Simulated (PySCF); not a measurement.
BH₃···C₂H₆Zn

Input file:

```
{"job": {"kind": "inter", "xc": "wB97M-D3(BJ)", "basis": "def2-SVPD", "pairs": false}, "charge": 0, "multiplicity": 1, "parts": [{"atoms": "0-3", "charge": 0, "multiplicity": 1}, {"atoms": "4-12", "charge": 0, "multiplicity": 1}]}
B      0.077136     0.252978    -0.473534
H     -0.593099    -0.741953    -0.652218
H     -0.453056     1.186544     0.078301
H      1.271696     0.118048    -0.397502
C      0.191989     1.181370    -2.544291
Zn    -0.874815     1.674348    -4.107382
C     -1.905419     2.158672    -5.673906
H      0.395057     2.075730    -1.944734
H     -0.484672     0.445007    -2.035116
H      1.130508     0.692456    -2.828458
H     -1.882499     1.357401    -6.428976
H     -1.513476     3.070373    -6.150800
H     -2.961127     2.345197    -5.423346
```

Run with:

```sh
OMP_NUM_THREADS=1 python cluster_run.py task.json out
```

Geometry: PBE0-D3(BJ)/def2-SVPD.

Method: wB97M-D3(BJ)/def2-SVPD, SCF density, gas phase (PySCF).

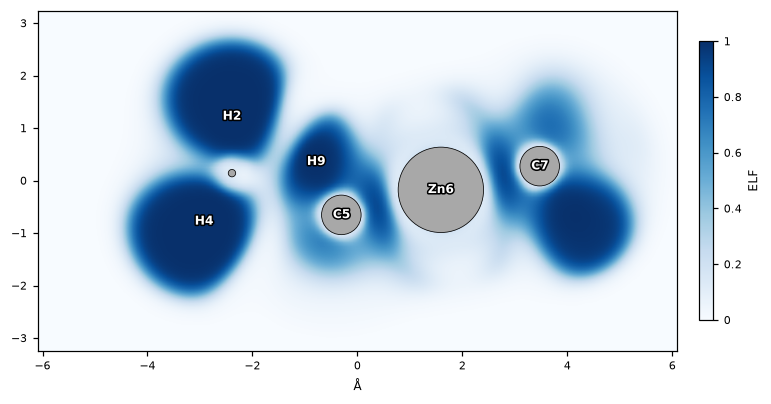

Figure 1. Electron localisation function on the plane of atoms Zn6, C5 and H9. Grey discs cover the atomic cores.

> What do the fields say about this system?

- The plane passes through H, C and Zn nuclei.
- C–Zn (1.94 Å): the ELF peaks at about 0.90 in the valence shell of C, 0.7 Å from its nucleus, and is about 0.45 at the midpoint.
- C–H (1.12 Å): the ELF climbs to about 1 towards the hydrogen, as it does in any bond to H: an ordinary covalent bond to hydrogen.

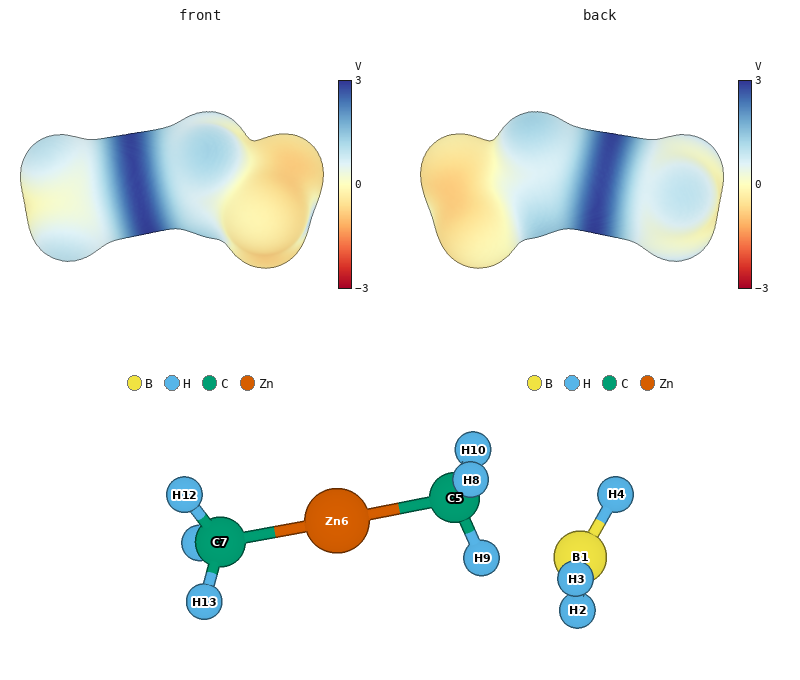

Figure 2. The molecular electrostatic potential painted on the density surface at 0.004 e/bohr³, seen from the front and from behind; the colour scale runs from red (negative) to blue (positive). The bare structure is drawn below in the same view.

> Describe the electrostatic potential map.

The most negative region (about −0.8 V) lies over H4, the most positive (about +2.9 V) over Zn6.

> What dipole moment does the calculation give?

Its dipole moment is 2.74 D.

The PySCF run behind this (13 atoms in its input) took 54 s of wall time on one thread of Arm Neoverse V2, with a peak memory of 0.61 GiB. The host was shared with other jobs.
